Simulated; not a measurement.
## HfSi (model cell, started as wurtzite): vibrational entropy S against temperature, fitted and tested on a withheld row

System: HfSi (model cell, started as wurtzite), 2 Hf and 2 Si in the cell, space group P6_3/mmc. Cell as run: a = 4.545, b = 4.545, c = 5.194 Å, angles 90.0, 90.0, 120.0°, 4 atoms. From the study “Lattice dynamics of HfSi (model cell, started as wurtzite)”.

Method: DFT PBEsol, scalar-relativistic, plane waves, PAW. Settings shared by all rows: cutoff 420 eV, 10×10×8 k-mesh, 2×2×2 q-mesh, Methfessel-Paxton occupations, smearing width 0.15 eV. The program's warnings: phonon interpolation lacks quadrupole term. Spin-orbit coupling is left out, which can matter for the heavy elements here. The starting cell was built on a prototype and not taken from a measurement, so the phase need not exist. These are harmonic frequencies at zero temperature: anharmonic shifts, linewidths and thermal expansion are left out.

Harmonic thermodynamic functions per atom, from the density of states. Interpolated from a 2×2×2 q mesh.

The table, with one value held back:

| temperature (K) | vibrational entropy S (J/mol-atom/K) |
| --- | --- |
| 0 | 0.00 |
| 50 | 5.20 |
| 100 | 12.16 |
| 200 | 23.64 |
| 300 | 32.22 |
| 400 | 38.81 |
| 500 | ? |
| 600 | 48.49 |
| 700 | 52.24 |
| 800 | 55.50 |
| 900 | 58.40 |
| 1000 | 61.00 |

**Question.** What vibrational entropy S should the row at temperature = 500 K hold? Fit a suitable law to the other rows.

**Law.** At high temperature the harmonic entropy is S = 3R [ln(T/θ₀) + 1] + b/T², with kθ₀ the geometric mean of ħω, so S − 3R ln T is a straight line in 1/T² (3R = 24.943 J/(mol K), T in K). Only rows from 300 K up are used. In symbols, S − 3R ln T = c0 + c1 (10⁴/T²), with vibrational entropy S in J/mol-atom/K.

**Fit.** Least squares on 7 rows: the means are 0.0371096 for 10⁴/T² and -110.963 for S − 3R ln T; the sums about the means are Sxx = 0.00829651 and Sxy = 0.102928. So c1 = Sxy/Sxx = 12.4061 and c0 = -110.963 − c1 × 0.0371096 = -111.423.

| temperature (K) | 10⁴/T² | S − 3R ln T | computed | fit | computed − fit |
| --- | --- | --- | --- | --- | --- |
| 300 | 0.11111 | -110.0517 | 32.22 | 32.227 | -0.007 |
| 400 | 0.0625 | -110.6375 | 38.81 | 38.800 | 0.010 |
| 600 | 0.027778 | -111.0712 | 48.49 | 48.483 | 0.007 |
| 700 | 0.020408 | -111.1662 | 52.24 | 52.236 | 0.004 |
| 800 | 0.015625 | -111.2369 | 55.50 | 55.508 | -0.008 |
| 900 | 0.012346 | -111.2749 | 58.40 | 58.405 | -0.005 |
| 1000 | 0.01 | -111.3029 | 61.00 | 61.004 | -0.004 |

The intercept is 3R (1 − ln θ₀), so θ₀ = exp(1 − c0/3R) = 237 K, or 165 cm⁻¹.

**Prediction.** At temperature = 500 K, 10⁴/T² = 0.04, the fit gives S − 3R ln T = -110.9268, so the law predicts 44.087 J/mol-atom/K. The computed value is 44.10 J/mol-atom/K, 0.013 above the prediction (under 0.1 % of it). The row lies between fitted rows, so this is an interpolation.

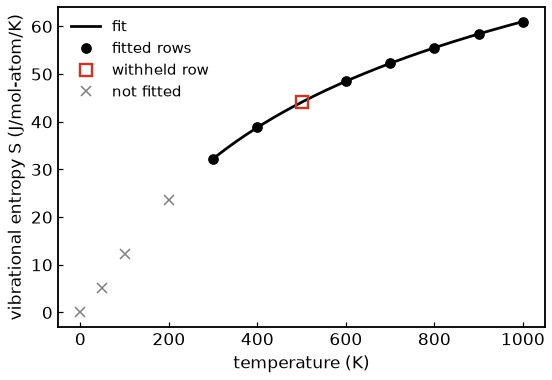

The rows, the fitted law and the withheld row.

Measured cost: 5.4 min on 4 threads of Arm Neoverse V1, shared host (DFPT phonons, PBEsol, HfSi, 4 atoms, k-mesh 10×10×8, cutoff 420 eV, q-mesh 2×2×2).

[Hosts, paths, dates, database ids (printed as entryN), source tags and the programs' standing remarks are cut or masked in the printed files.]
